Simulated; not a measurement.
**Geometry relaxation of NbAs**

The run: geometry relaxation of NbAs (F-43m, 2 atoms in the cell). Method and program: DFT PBE, scalar-relativistic, plane waves, PAW, no spin polarisation.

The structure was built on a prototype by a generator; it need not be a known phase. Figures and captions count atoms from 1; the log counts them from 0 in places.

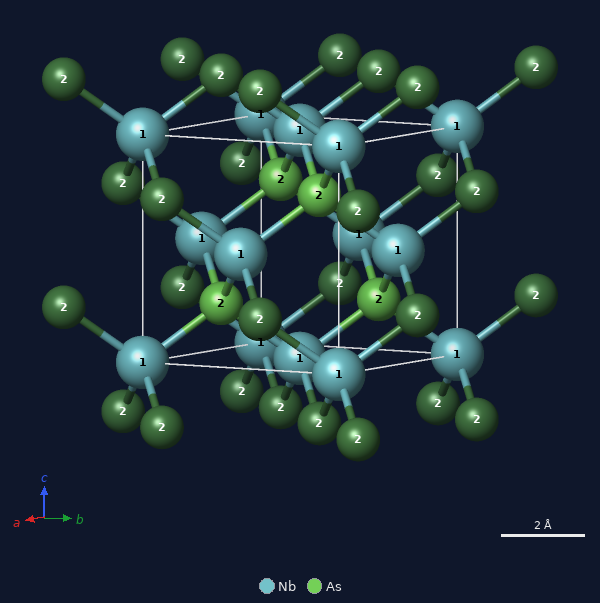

Figure 1. The input geometry (ball-and-stick view of the cell 4 times as large as that of the calculation, set on its symmetry axes, seen at an oblique angle; neighbours outside the cell are drawn fainter; atoms are numbered from 1 in the order of the input).

Input file
```yaml
crystal:
  lattice:
    - [0.0, 2.7767504414, 2.7767504414]
    - [2.7767504414, 0.0, 2.7767504414]
    - [2.7767504414, 2.7767504414, 0.0]
  atoms:
    - { symbol: Nb, position: [0.0, 0.0, 0.0] }
    - { symbol: As, position: [0.25, 0.25, 0.25] }
basis:
  ecutwfc: 420
kpoints:
  mp_grid: { grid: [6, 6, 6] }
hamiltonian:
  xc: pbe
scf:
  occupations: { method: gaussian, width: 0.1 }
output:
  forces: true
  stress: true
  eigenvalues: true
relax:
  adjacent_minimum: "off"
  f_tol: 0.05
  max_steps: 80
  cell: { stress_tol: 0.5 }
```

Run as:
```bash
dft run input.yaml --threads 1 --pin off --max-ram 2560MiB --backend cpu --events-out ev --progress --plain --runs-dir out
```

Log
```
Engine: dft, aarch64-unknown-linux-gnu
Pseudopotentials: kind: paw
Pseudopotential: Nb, paw, valence charge 13, recommended cutoff 420 eV (normal), Nb.paw
Pseudopotential: As, paw, valence charge 15, recommended cutoff 420 eV (normal), As.paw
Functional definition: PBE
  parameter kappa = 0.804
  parameter beta = 0.06672455060314922
  exchange = pbe_x(kappa = kappa, mu = beta*pi^2/3)
  correlation = pbe_c(beta = beta)
Crystal: 2 atoms, lattice volume = 42.819 Å³
Basis set: ecut = 420 eV, 869 PW (Γ), exchange–correlation on 54×54×54 points (8 copies of the dense FFT grid, shifted against one another)
Bands: 18, of which v1, the nominal top of the filled ones, is band 14 counted from 1 (13 counted from 0)
Symmetry: 24 space group operations
Space group: F-43m (ITA 216), of the structure as read, at distance tolerance 3.5e-5 Å
k-points: 16 of 216 (time reversal used)
Non-local potential: Nb, projectors of the file, l = 0: 3, l = 1: 2, l = 2: 2, l = 3: 1
Non-local potential: As, projectors of the file, l = 0: 2, l = 1: 2, l = 2: 3, l = 3: 1
PAW form: soft (Blöchl's): semilocal exchange-correlation on the pseudo side does not see the compensation charge
PAW one-centre angular grid: Nb, 590 points (default); XC on 64 Gauss nodes
PAW one-centre angular grid: As, 590 points (default); XC on 64 Gauss nodes
Initial density: superposition of atomic densities (neutral atoms: chi_scale 0, normalization atom), corrected by the library's trained network
Initial wavefunctions: pseudopotential atomic-orbital guess
Functional: x = pbe(κ = 0.804, μ = 0.2195149727645171), c = pbe(β = 0.06672455060314922)
SCF iter   1: F=—  HF=-9407.536549 eV  |F-HF|=—  |Δ(HF+E_count)|=         —  Δρ=3.76e-3  dr2=1.05e-2  ethr=1.77e-3  ⟨swp⟩=5.6  Hψ=1447  notcnv=0
preconditioner: auto → Kerker (q_TF=auto, 2.542 Å⁻¹)  [metal: Δε(μ)=0.108 eV  Ē_g=6.927 eV  σ=0.100 eV  W_gap=0.47  n_scr=14 (ndim 8)  ℏωp=17.9 eV  f_vac=0.004  D(μ)=1.74/eV (n_scr^D=14)]
SCF iter   2: F=—  HF=-9407.534230 eV  |F-HF|=—  |Δ(HF+E_count)|=   2.32e-3  Δρ=1.75e-3  dr2=2.04e-3  ethr=3.75e-5  ⟨swp⟩=1.1  Hψ=417  notcnv=0
SCF iter   3: F=—  HF=-9407.533908 eV  |F-HF|=—  |Δ(HF+E_count)|=   3.23e-4  Δρ=6.95e-4  dr2=3.04e-4  ethr=7.27e-6  ⟨swp⟩=2.7  Hψ=495  notcnv=0
SCF iter   4: F=—  HF=-9407.533859 eV  |F-HF|=—  |Δ(HF+E_count)|=   4.85e-5  Δρ=3.17e-4  dr2=7.00e-5  ethr=1.08e-6  ⟨swp⟩=2.0  Hψ=470  notcnv=0
SCF iter   5: F=—  HF=-9407.533852 eV  |F-HF|=—  |Δ(HF+E_count)|=   7.07e-6  Δρ=1.19e-4  dr2=9.60e-6  ethr=2.50e-7  ⟨swp⟩=1.9  Hψ=352  notcnv=0
SCF iter   6: F=—  HF=-9407.533856 eV  |F-HF|=—  |Δ(HF+E_count)|=   3.42e-6  Δρ=2.90e-5  dr2=4.21e-7  ethr=3.43e-8  ⟨swp⟩=2.2  Hψ=332  notcnv=0
SCF iter   7: F=-9407.533856 eV  HF=-9407.533856 eV  |F-HF|=4.91e-9  |Δ(HF+E_count)|=   3.33e-7  Δρ=5.28e-6  dr2=8.96e-9  ethr=3.57e-10  ⟨swp⟩=5.3  Hψ=1217  notcnv=0
SCF 1 converged in 7 iterations: F = -9407.533856 eV  dr2 = 8.96e-9
  greatest PAW one-centre occupation: 0.999 electrons in one spin orbital (limit 2), on the As atom at site 1 (counted from 0), in its partial waves of l = 2
relax step   1: F+E_penalty+E_count = -9407.53385604 eV  Δ(F+E_penalty+E_count) = +0.000e0 eV  max|allowed force component| = 2.481e-16 eV/Å  Δτ_max = 0.0000 Å  P = +16.993 GPa  Ω = 42.819 Å³  (7 SCF iters, dr2 threshold 1.00e-7 eV, accepted)
Crystal: 2 atoms, lattice volume = 49.392 Å³
Basis set: ecut = 420 eV, 941 PW (Γ), exchange–correlation on 54×54×54 points (8 copies of the dense FFT grid, shifted against one another)
Initial density: handed on by an earlier stage of this run
Initial wavefunctions: those handed on with the density
iter 1 solved again at ethr=3.33e-5 eV; its pass at ethr=3.10e-3 eV (dr2=9.33e-3 eV) is discarded
SCF iter   1: F=—  HF=-9407.828671 eV  |F-HF|=—  |Δ(HF+E_count)|=         —  Δρ=4.85e-3  dr2=9.04e-3  ethr=3.33e-5  ⟨swp⟩=1.8  Hψ=1916  notcnv=0
preconditioner: auto → LDOS  [metal: Δε(μ)=0.079 eV  Ē_g=6.177 eV  σ=0.100 eV  W_gap=0.39  n_scr=14 (ndim 8)  ℏωp=16.7 eV  f_vac=0.017  D(μ)=2.68/eV (n_scr^D=26)  β→1.0]
SCF iter   2: F=—  HF=-9407.829367 eV  |F-HF|=—  |Δ(HF+E_count)|=   6.96e-4  Δρ=1.21e-3  dr2=4.56e-4  ethr=3.23e-5  ⟨swp⟩=2.0  Hψ=496  notcnv=0
preconditioner: auto → Kerker (q_TF=auto, 2.482 Å⁻¹)  [metal: Δε(μ)=0.078 eV  Ē_g=6.179 eV  σ=0.100 eV  W_gap=0.39  n_scr=14 (ndim 8)  ℏωp=16.7 eV  f_vac=0.010  D(μ)=2.74/eV (n_scr^D=26)  β→0.5]
SCF iter   3: F=—  HF=-9407.829163 eV  |F-HF|=—  |Δ(HF+E_count)|=   2.04e-4  Δρ=5.69e-4  dr2=1.79e-4  ethr=1.63e-6  ⟨swp⟩=2.0  Hψ=498  notcnv=0
SCF iter   4: F=—  HF=-9407.829197 eV  |F-HF|=—  |Δ(HF+E_count)|=   3.37e-5  Δρ=2.92e-4  dr2=5.93e-5  ethr=6.38e-7  ⟨swp⟩=2.0  Hψ=470  notcnv=0
SCF iter   5: F=—  HF=-9407.829223 eV  |F-HF|=—  |Δ(HF+E_count)|=   2.68e-5  Δρ=9.83e-5  dr2=8.20e-6  ethr=2.12e-7  ⟨swp⟩=2.0  Hψ=347  notcnv=0
SCF iter   6: F=—  HF=-9407.829228 eV  |F-HF|=—  |Δ(HF+E_count)|=   4.57e-6  Δρ=3.04e-5  dr2=8.38e-7  ethr=2.93e-8  ⟨swp⟩=2.0  Hψ=357  notcnv=0
SCF iter   7: F=-9407.829229 eV  HF=-9407.829228 eV  |F-HF|=2.95e-8  |Δ(HF+E_count)|=   6.04e-7  Δρ=7.27e-6  dr2=3.69e-8  ethr=7.14e-10  ⟨swp⟩=5.9  Hψ=1360  notcnv=0
SCF 2 converged in 7 iterations: F = -9407.829229 eV  dr2 = 3.69e-8
relax step   2: F+E_penalty+E_count = -9407.82922852 eV  Δ(F+E_penalty+E_count) = -2.954e-1 eV  max|allowed force component| = 1.018e-16 eV/Å  Δτ_max = 0.0000 Å  P = -0.515 GPa  Ω = 49.392 Å³  energy of the carried Pulay correction = -9.021e-4 eV  (7 SCF iters, dr2 threshold 2.00e-7 eV, accepted)
Crystal: 2 atoms, lattice volume = 49.170 Å³
iter 1 solved again at ethr=3.68e-8 eV; its pass at ethr=3.10e-3 eV (dr2=1.03e-5 eV) is discarded
SCF iter   1: F=—  HF=-9407.829687 eV  |F-HF|=—  |Δ(HF+E_count)|=         —  Δρ=1.40e-4  dr2=7.35e-6  ethr=3.68e-8  ⟨swp⟩=3.3  Hψ=1862  notcnv=0
preconditioner: auto → Kerker (q_TF=auto, 2.484 Å⁻¹)  [metal: Δε(μ)=0.079 eV  Ē_g=6.200 eV  σ=0.100 eV  W_gap=0.40  n_scr=14 (ndim 8)  ℏωp=16.7 eV  f_vac=0.008  D(μ)=2.70/eV (n_scr^D=26)]
SCF iter   2: F=—  HF=-9407.829684 eV  |F-HF|=—  |Δ(HF+E_count)|=   2.91e-6  Δρ=8.81e-5  dr2=3.03e-6  ethr=2.63e-8  ⟨swp⟩=2.0  Hψ=471  notcnv=0
SCF iter   3: F=—  HF=-9407.829685 eV  |F-HF|=—  |Δ(HF+E_count)|=   3.58e-7  Δρ=2.27e-5  dr2=4.18e-7  ethr=1.08e-8  ⟨swp⟩=2.1  Hψ=487  notcnv=0
SCF iter   4: F=-9407.829685 eV  HF=-9407.829684 eV  |F-HF|=4.27e-8  |Δ(HF+E_count)|=   5.91e-8  Δρ=1.01e-5  dr2=6.72e-8  ethr=7.14e-10  ⟨swp⟩=5.7  Hψ=1244  notcnv=0
SCF 3 converged in 4 iterations: F = -9407.829685 eV  dr2 = 6.72e-8
relax step   3: F+E_penalty+E_count = -9407.82968452 eV  Δ(F+E_penalty+E_count) = -4.560e-4 eV  max|allowed force component| = 1.532e-16 eV/Å  Δτ_max = 0.0000 Å  P = -0.102 GPa  Ω = 49.170 Å³  energy of the carried Pulay correction = -8.738e-4 eV  (4 SCF iters, dr2 threshold 2.00e-7 eV, accepted)
Basis set: ecut = 420 eV, 941 PW (Γ), exchange–correlation on 60×60×60 points (8 copies of the dense FFT grid, shifted against one another)
Initial wavefunctions: pseudopotential atomic-orbital guess (no wavefunctions were taken with the density)
iter 1 solved again at ethr=5.25e-8 eV; its pass at ethr=3.10e-3 eV (dr2=1.47e-5 eV) is discarded
SCF iter   1: F=—  HF=-9407.830847 eV  |F-HF|=—  |Δ(HF+E_count)|=         —  Δρ=1.71e-4  dr2=1.75e-6  ethr=5.25e-8  ⟨swp⟩=2.9  Hψ=2115  notcnv=0
SCF iter   2: F=—  HF=-9407.830875 eV  |F-HF|=—  |Δ(HF+E_count)|=   2.83e-5  Δρ=9.29e-5  dr2=6.69e-7  ethr=6.25e-9  ⟨swp⟩=2.1  Hψ=435  notcnv=0
SCF iter   3: F=—  HF=-9407.830885 eV  |F-HF|=—  |Δ(HF+E_count)|=   9.59e-6  Δρ=2.38e-5  dr2=7.13e-8  ethr=2.39e-9  ⟨swp⟩=2.2  Hψ=403  notcnv=0
SCF iter   4: F=—  HF=-9407.830885 eV  |F-HF|=—  |Δ(HF+E_count)|=   4.44e-7  Δρ=4.14e-6  dr2=9.57e-9  ethr=2.54e-10  ⟨swp⟩=2.0  Hψ=496  notcnv=0
SCF iter   5: F=—  HF=-9407.830885 eV  |F-HF|=—  |Δ(HF+E_count)|=   8.56e-9  Δρ=1.61e-6  dr2=2.11e-9  ethr=7.14e-12  ⟨swp⟩=4.1  Hψ=929  notcnv=0
SCF iter   6: F=-9407.830885 eV  HF=-9407.830885 eV  |F-HF|=1.16e-10  |Δ(HF+E_count)|=   2.09e-9  Δρ=5.00e-7  dr2=1.65e-10  ethr=7.14e-12  ⟨swp⟩=4.0  Hψ=883  notcnv=0
SCF 4 converged in 6 iterations: F = -9407.830885 eV  dr2 = 1.65e-10
relax step   4: F+E_penalty+E_count = -9407.83088540 eV  Δ(F+E_penalty+E_count) = -1.201e-3 eV  max|allowed force component| = 1.204e-16 eV/Å  Δτ_max = 0.0000 Å  P = -0.078 GPa  Ω = 49.170 Å³  stress off target by 7.78e-2 GPa  SCF on the basis re-selected at this cell (its energy is not comparable with the rows above)  (6 SCF iters)
```

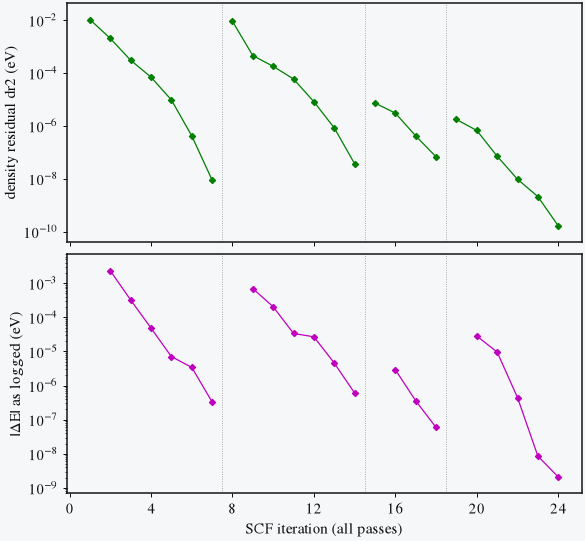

Figure 2. Convergence of the self-consistent field: density residual dr2 and size of the energy change against the SCF iteration. The dotted lines part the SCF passes of the relaxation: geometry steps, rejected trials and re-solves on a re-selected basis. The passes take 7, 7, 4 and 6 iterations.

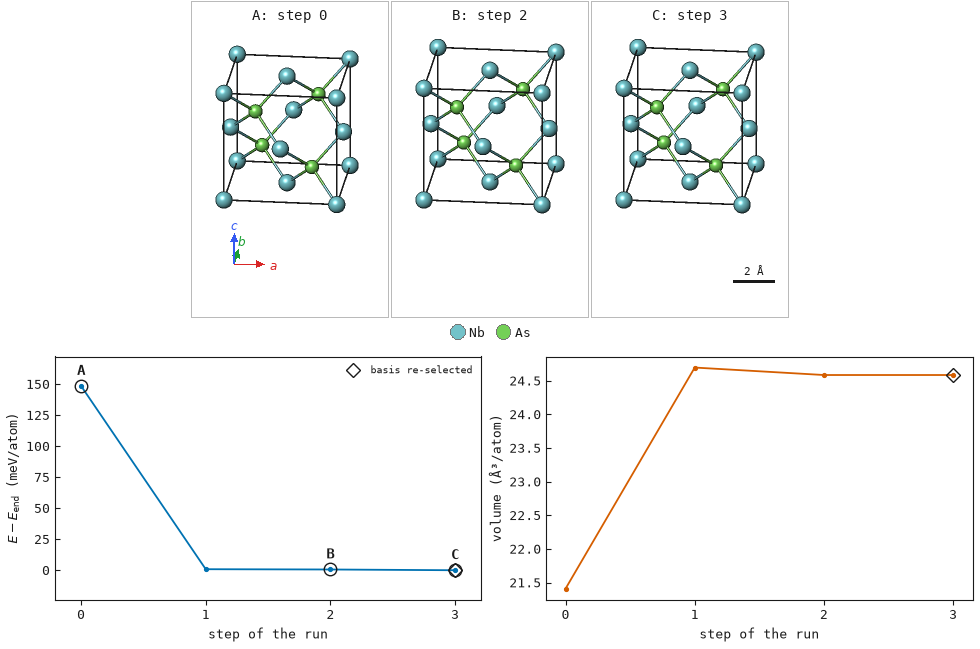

Figure 3. Frames of the relaxation (ball-and-stick view of the cell 4 times as large as that of the calculation, set on its symmetry axes, seen at an oblique angle) above the curves, on which the letters mark them (the first geometry is step 0 here and step 1 in the log).

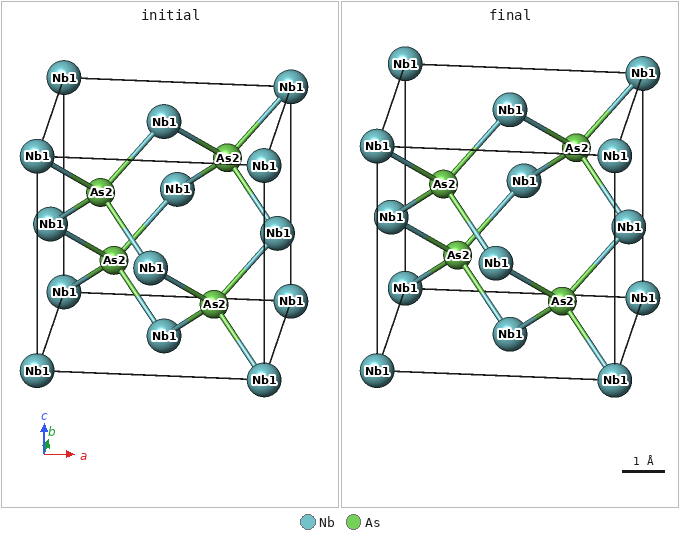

Figure 4. Before (left) and after (right) the relaxation, at one scale (ball-and-stick view of the cell 4 times as large as that of the calculation, set on its symmetry axes, seen at an oblique angle). Over 2 geometry steps the energy falls by 148 meV per atom. All forces vanish by symmetry, so only the cell relaxes. Pressure: 16.99 GPa at the start and −0.08 GPa at the end. No atom moves by more than 0.005 Å relative to the cell. Cell: a = b = c 5.553 → 5.816 Å (+4.7 %). Volume +14.8 %. Among the contacts that change: Nb1–As2 2.405 → 2.518 Å. The space group stays F-43m (No. 216). A last SCF at the same geometry on a re-selected plane-wave basis shifts the energy by −0.6 meV per atom. (Atoms are counted from 1 in the order of the input.)

```
basis re-selected at this cell: Δ(F+E_penalty+E_count) = -1.201e-3 eV, ΔP = +0.024 GPa vs the last step (what re-selecting the basis moved, of the pressure what is left beyond the Pulay correction that the steps carried, after the strain that the cell walked since its last selection, with what the two solves' SCF thresholds leave and, on support functions, any second-order correction that the steps lacked; it is no measure of the basis error at this ecutwfc). The dense FFT grid was sized anew with the basis: this SCF ran on 30×30×30 points, the steps before it on 27×27×27, so part of this shift can come from that change (see relax.cell in the input reference). This SCF's stress stands 7.78e-2 GPa from its target on what of the cell is left free (relax.cell.stress_tol is 5.00e-1 GPa) and its largest allowed force component is 1.20e-16 eV/Å (relax.f_tol is 5.00e-2 eV/Å): within both
SCF converged after 6 iterations
Free energy (F): -9407.830885 eV
Harris-Foulkes:  -9407.830885 eV  (|F-HF|=1.16e-10)
Internal energy: -9407.817373 eV  (E = F + TS)
E sigma→0 (E₀):  -9407.824129 eV
Entropy (-TS):   -0.013513 eV (-6.756 meV/atom)
Fermi energy:    10.566481 eV
--- Per-component energies (eV) ---
  E_band       = -399.992778
  E_kinetic    = 495.609018
  E_local      = -2956.422457  (includes V_loc(G=0)·N_el)
  E_nonlocal   = -549.081494
  E_hartree    = 1387.987029
  E_xc         = -253.035522
  E_vxc        = -289.934373  (∫ρ·V_xc dr)
  E_paw        = -4909.232747  (= ΣΔE_a)
  E_vpaw       = 123.862375  (= ΣTr[D̂ρ^β])
  E_aug_tail   = 0.000015  (compensation charges beyond the density's cutoff)
  E_ewald      = -2623.641214
  E_smearing   = -0.013513  (= −TS)
  E_closure    = 0.000000  (closes the sum)
  Σ components = -9407.830885   (vs F -9407.830885, Δ=0.00e0)
--- Forces (eV/Å), atoms counted from 1 ---
  atom   1  Nb     0.00000000    -0.00000000    -0.00000000
  atom   2  As    -0.00000000     0.00000000     0.00000000
  max |Σ_I F_I| component: 2.22e-16 eV/Å
--- Stress (GPa, compression-positive) ---
       -0.077772      -0.000000      -0.000000
       -0.000000      -0.077772       0.000000
       -0.000000      -0.000000      -0.077772
  P = ⅓ Tr σ = -0.0778 GPa (-0.778 kbar)
--- Band table (eV; the first three rows and the last of 16) ---
  k-point 0: bands = ["-44.8873", "-24.7458", "-24.7458", "-24.7458", "-24.7114", "-24.7114", "-20.9451", "-20.9451", "-20.9451", "-1.1863", "7.1198", "7.1198", "7.1198", "10.5791", "10.5791", "12.7923", "16.0452", "16.0452"]
  k-point 1: bands = ["-44.8865", "-24.7447", "-24.7447", "-24.7415", "-24.7115", "-24.7115", "-20.9666", "-20.9487", "-20.9487", "-0.9844", "6.7926", "7.2461", "7.2461", "10.5003", "10.5003", "13.4894", "14.9379", "15.7603"]
  k-point 2: bands = ["-44.8850", "-24.7426", "-24.7426", "-24.7325", "-24.7115", "-24.7115", "-21.0095", "-20.9559", "-20.9559", "-0.5602", "6.4361", "7.4512", "7.4512", "10.6295", "10.6295", "12.2129", "14.6184", "14.6184"]
  k-point 15: bands = ["-44.8832", "-24.7377", "-24.7374", "-24.7264", "-24.7128", "-24.7111", "-21.0237", "-20.9852", "-20.9791", "-0.0537", "6.3469", "7.6789", "8.4806", "9.4537", "10.6396", "11.3611", "12.1383", "13.1702"]
--- Relaxed structure (3 steps of the walk, 3 accepted, 1 SCFs on fresh bases) ---
  F+E_penalty+E_count = -9407.83088540 eV   max|allowed force component| = 1.204e-16 eV/Å   (the final SCF, on the basis selected at the relaxed cell)
  cell:  # Å, volume = 49.1702 Å³
    - [5.757770397172017e-33, 2.907752249571943, 2.907752249571943]
    - [2.907752249571943, 2.7515008977636187e-33, 2.907752249571943]
    - [2.907752249571943, 2.907752249571943, 6.878752244409046e-33]
  atoms:
    - { symbol: Nb, position: [1.661729152765105e-34, 5.158585282931673e-34, 3.1645102996135474e-34] }
    - { symbol: As, position: [0.25, 0.25, 0.25] }
```

Trajectory as extended XYZ (Å, eV, eV/Å), 4 frames, from step=1 to step=4
```
2
Lattice="0.0000 2.7767 2.7767 2.7767 0.0000 2.7767 2.7767 2.7767 0.0000" Properties=species:S:1:pos:R:3:forces:R:3 step=1 energy=-9407.53386 pressure_GPa=16.99
Nb    0.0000    0.0000    0.0000    0.0000   0.0000   0.0000
As    1.3884    1.3884    1.3884    0.0000   0.0000   0.0000
2
Lattice="0.0000 2.9121 2.9121 2.9121 0.0000 2.9121 2.9121 2.9121 0.0000" Properties=species:S:1:pos:R:3:forces:R:3 step=2 energy=-9407.82923 pressure_GPa=-0.51
Nb    0.0000    0.0000    0.0000    0.0000   0.0000   0.0000
As    1.4561    1.4561    1.4561    0.0000   0.0000   0.0000
2
Lattice="0.0000 2.9078 2.9078 2.9078 0.0000 2.9078 2.9078 2.9078 0.0000" Properties=species:S:1:pos:R:3:forces:R:3 step=3 energy=-9407.82969 pressure_GPa=-0.10
Nb    0.0000    0.0000    0.0000    0.0000   0.0000   0.0000
As    1.4539    1.4539    1.4539    0.0000   0.0000   0.0000
2
Lattice="0.0000 2.9078 2.9078 2.9078 0.0000 2.9078 2.9078 2.9078 0.0000" Properties=species:S:1:pos:R:3:forces:R:3 step=4 energy=-9407.83088 pressure_GPa=-0.08
Nb    0.0000    0.0000    0.0000    0.0000   0.0000   0.0000
As    1.4539    1.4539    1.4539    0.0000   0.0000   0.0000
```

Summary

| quantity | value |
| --- | --- |
| outcome | converged |
| space group (tolerance 0.01 Å) | F-43m (216) |
| electrons treated | 28 |
| free energy | −9407.8309 eV |
| Fermi energy | 10.566 eV |
| gap on the k-point mesh | none (metallic) |
| pressure | −0.08 GPa |
| final volume | 49.17 Å³ |
| largest force (length of the vector) at the end | under 0.001 eV/Å |
| final cell | a = 4.112 Å, b = 4.112 Å, c = 4.112 Å, α = 60.00°, β = 60.00°, γ = 60.00° |
| hardware | 1 thread of Arm Neoverse V1, 24 GiB of memory available, shared host |
| wall time | 7.6 s |
| peak memory | 0.3 GiB |
